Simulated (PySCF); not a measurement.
**Run report: C₁₄H₃₄Si₁₄, excited-state calculation**

- system: C₁₄H₃₄Si₁₄
- method: TDA B3LYP/6-31G*, vertical, gas phase, core orbitals frozen in the response, virtual orbitals cut by energy (PySCF 2.14.0)

The geometry comes from this level: GFN2-xTB.

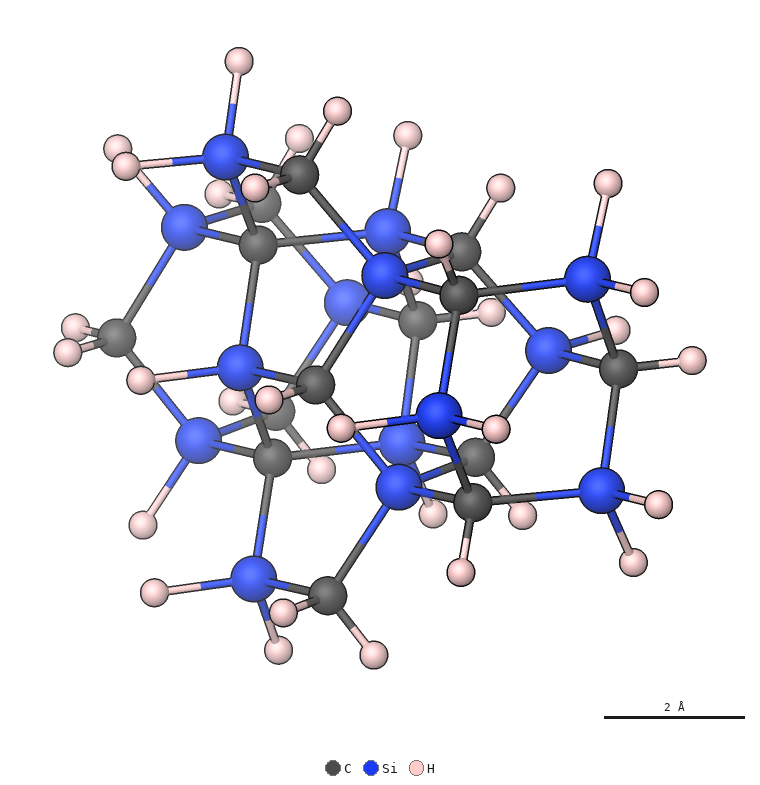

*The input geometry (ball-and-stick view, seen at a tilt).*

Bond lengths as drawn: C–H 1.09 Å, C–Si 1.90 to 1.92 Å and H–Si 1.48 to 1.49 Å.

## Input file
```
{"job": {"kind": "uv", "basis": "6-31G*", "grid": 1, "kgrid": 0, "vcut": 1.5, "nstates": 6, "ntriplets": 2, "tda": true, "delta": [], "pop": true, "xc": "B3LYP"}, "charge": 0, "multiplicity": 1}
C     -3.088963    -1.486007     0.947549
Si    -3.095878    -1.502036    -0.950441
C      0.000434     2.040979    -1.650458
C      1.508386     1.186535     0.950237
Si     0.000472     2.089394    -3.551408
Si     1.548491     1.180287    -0.954814
C      1.526338     1.164063    -4.199158
C      1.563981    -0.610026    -1.621019
C      3.088667    -1.487267     0.947614
Si     1.565317    -0.615053    -3.531455
Si     3.096151    -1.502646    -0.950294
C     -1.507719     1.187172     0.949968
Si    -1.547615     1.180365    -0.955049
C     -1.525110     1.163850    -4.199354
C     -1.563343    -0.609937    -1.621300
C     -0.000078    -1.451899     0.946548
Si    -1.564292    -0.615156    -3.531731
Si     0.000233    -1.487575    -0.956698
C      0.000569    -1.474818    -4.179949
C      0.000372     2.037461     3.562295
Si     0.000413     2.101914     1.651042
Si     1.551685     1.177371     4.232339
C      1.521519    -0.591243     3.550373
Si     1.552816    -0.593484     1.633030
Si    -1.551245     1.177887     4.232443
C     -1.521764    -0.590701     3.550261
Si    -1.552662    -0.592774     1.632870
Si    -0.000311    -1.500613     4.221899
H     -3.991777    -1.004855     1.314691
H     -3.118451    -2.505649     1.323380
H     -4.320648    -0.841575    -1.444540
H     -3.129469    -2.896611    -1.434570
H      0.000489     3.064152    -1.280718
H      2.403457     1.702438     1.293509
H      0.000404     3.488537    -4.048764
H      2.777835     1.909105    -1.383925
H      2.430096     1.687572    -3.902788
H      1.520412     1.147959    -5.286103
H      3.991318    -1.006566     1.315710
H      3.117600    -2.507007     1.323167
H      2.762023    -1.309086    -4.074304
H      4.320841    -0.841928    -1.443358
H      3.129747    -2.897020    -1.434677
H     -2.402665     1.703159     1.293444
H     -2.776838     1.909549    -1.384062
H     -2.429014     1.687035    -3.903088
H     -1.519341     1.147639    -5.286263
H     -0.000427    -2.485358     1.289576
H     -2.760761    -1.309045    -4.075174
H      0.000003    -2.920167    -1.383758
H      0.000720    -1.465202    -5.267108
H      0.000338    -2.518315    -3.881023
H      0.000661     3.060916     3.935448
H      0.000749     3.536668     1.246487
H      2.782074     1.894967     3.832874
H      1.556952     1.177381     5.709794
H      2.409436    -1.107919     3.912666
H     -2.781639     1.895880     3.833282
H     -1.556378     1.177944     5.709955
H     -2.409850    -1.107286     3.912390
H     -0.000160    -1.498378     5.698729
H     -0.000634    -2.922874     3.819319
```

The first line tells a small driver script what to run in PySCF; the rest is the geometry in Å.

Machine: 4 CPU threads, shared host.

Launched with:
```bash
OMP_NUM_THREADS=4 python <driver script> task.json out
```

## Log
```
start: PBE on a coarse grid of 54432 points
cycle   1  E = -4603.8665247062  dE =  3.604e+00  |g| = 1.633e+00  |ddm| = 7.748e+00
cycle   2  E = -4602.3445443845  dE =  1.522e+00  |g| = 2.780e+00  |ddm| = 5.666e+00
cycle   3  E = -4604.4543281513  dE = -2.110e+00  |g| = 6.079e-01  |ddm| = 4.666e+00
cycle   4  E = -4604.5627303559  dE = -1.084e-01  |g| = 1.400e-01  |ddm| = 1.158e+00
cycle   5  E = -4604.5669297490  dE = -4.199e-03  |g| = 7.419e-02  |ddm| = 2.731e-01
cycle   6  E = -4604.5684683839  dE = -1.539e-03  |g| = 1.462e-02  |ddm| = 1.131e-01
cycle   7  E = -4604.5685241867  dE = -5.580e-05  |g| = 7.156e-03  |ddm| = 2.986e-02
final grid: 217322 points
cycle   8  E = -4607.1853688393  dE = -1.513e-02  |g| = 1.000e-01  |ddm| = 6.292e-01
cycle   9  E = -4607.1851115253  dE =  2.573e-04  |g| = 1.043e-01  |ddm| = 2.459e-01
cycle  10  E = -4607.1881255807  dE = -3.014e-03  |g| = 1.305e-02  |ddm| = 1.375e-01
cycle  11  E = -4607.1881580339  dE = -3.245e-05  |g| = 6.554e-03  |ddm| = 2.698e-02
cycle  12  E = -4607.1881749014  dE = -1.687e-05  |g| = 1.259e-03  |ddm| = 9.969e-03
cycle  13  E = -4607.1881754503  dE = -5.489e-07  |g| = 4.570e-04  |ddm| = 2.636e-03
cycle  14  E = -4607.1881714466  dE =  4.004e-06  |g| = 1.445e-04  |ddm| = 7.132e-04
cycle  15  E = -4607.1881732705  dE = -1.824e-06  |g| = 3.296e-05  |ddm| = 2.417e-04
converged SCF energy = -4607.1881732705

Static polarisability (au): isotropic 408.544, principal 355.173 387.319 483.141

Singlet excitations
state   eV       nm        f      main configurations
  1   6.3122    196.4   0.00057   H->L 0.90
  2   6.3921    194.0   0.00051   H->L+3 0.52, H->L+2 0.41
  3   6.4480    192.3   0.00010   H->L+1 0.81, H->L+4 0.11
  4   6.5055    190.6   0.00706   H->L+2 0.52, H->L+3 0.36
  5   6.5246    190.0   0.00537   H-1->L 0.72, H-2->L 0.14
  6   6.5282    189.9   0.00116   H-2->L 0.78, H-1->L 0.11

Triplet excitations (Tamm-Dancoff, eV): 6.2145 6.2573
```

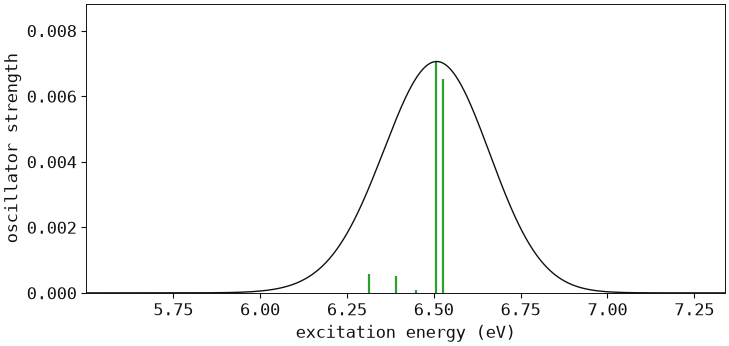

*Computed excitations as sticks (degenerate states added up, dark ones marked on the axis), with a Gaussian envelope of 0.35 eV full width at half maximum, scaled to the tallest.*

Of the 6 states the lowest lies at 6.31 eV (f = 0.001); the strongest line is at 6.51 eV, or 191 nm (f = 0.007).

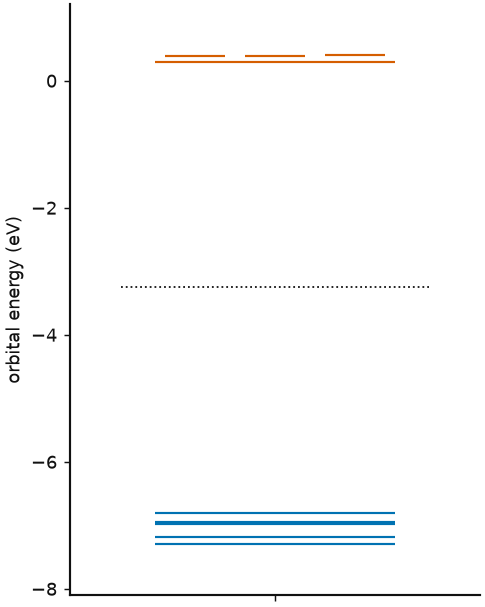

*Orbital energies near the frontier; the dotted line parts filled from empty levels, and levels within 0.02 eV of each other stand side by side.*

Highest filled −6.80 eV, lowest empty 0.29 eV, 7.09 eV apart.

## Results in brief

```tsv
quantity	value
outcome	converged
total energy	−4607.188173 hartree
HOMO	−6.80 eV
LUMO	0.29 eV
dipole moment	0.36 D
mean polarisability	408.54 a.u.
lowest singlet excitation	6.31 eV
wall time	2.8 min (CPU time 10 min)
peak memory	3.1 GiB
```

Hardware: 4 threads of Arm Neoverse N1. The machine was shared with other jobs.
